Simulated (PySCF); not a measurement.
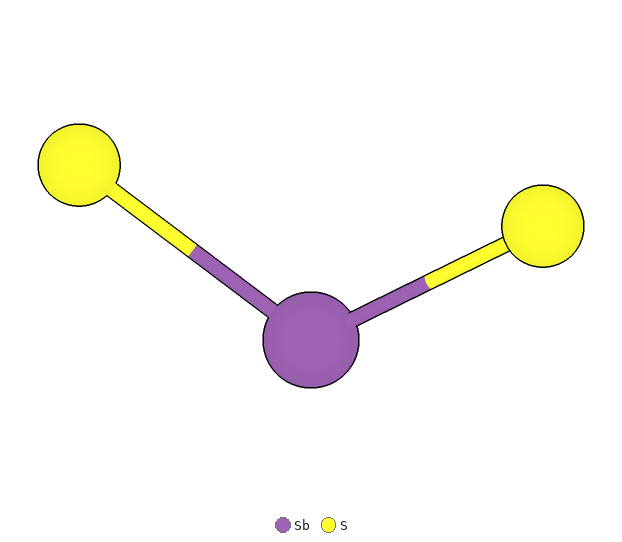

The species has charge −1 and is a spin singlet. Harmonic vibrations computed with RKS-based PBE0, Sb def2-TZVPD with ECP28, S def2-TZVPD; scalar-relativistic core potentials; density fitting (PySCF 2.14.0) at a stationary point of the same level.

**Minimum or transition state?**

A minimum: no imaginary frequency, and the lowest mode lies at 154 cm⁻¹.

**How many vibrational modes are there, and where do they lie?**

3 modes: 154, 432, 435 cm⁻¹.

The PySCF run behind this (3 atoms in its input) took 39 s on 4 threads (processor not recorded).
